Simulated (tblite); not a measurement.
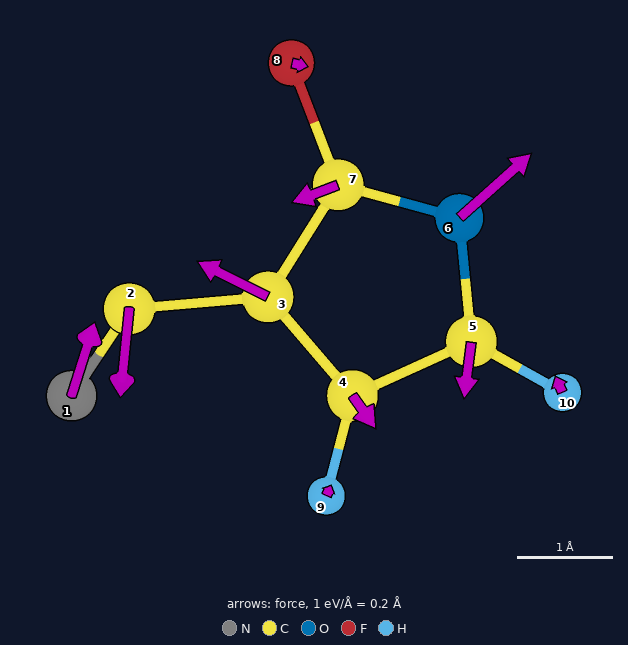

Starting geometry of C₅H₂FNO (charge −1, multiplicity 2) with the computed forces as purple arrows. The picture is a ball-and-stick view, seen face on.

Method: GFN2-xTB geometry optimisation, gas phase in tblite 0.8.0. 

Question: Is this structure relaxed? If not, where do the atoms go?

Answer: It isn't relaxed: the largest force vector, on C2, is 5.65 eV/Å. The final displacements follow the starting forces only in part (cosine between the two patterns 0.38). N1 moves most after the best rigid fit: 0.75 Å. By element the largest moves are N 0.75 Å, F 0.48 Å, H 0.39 Å, C 0.32 Å, O 0.27 Å. Among the contacts that change: N1–C2 1.287 → 1.168 Å, C2–C3 1.466 → 1.368 Å, O6–C7 1.322 → 1.415 Å, C3–C7 1.392 → 1.452 Å. Bond angles that change, for instance: N1–C2–C3 121.9° → 177.9°, O6–C7–F8 126.3° → 109.2°, O6–C5–H10 124.7° → 116.2°. After 54 geometry steps the energy has fallen by 46.6 kcal/mol.

Timing: the GFN2-xTB geometry optimisation behind this (10 atoms in its input) took 0.22 s of wall time on one thread of Arm Neoverse V2, with a peak memory of 0.18 GiB. The host was shared, so the time is rough.
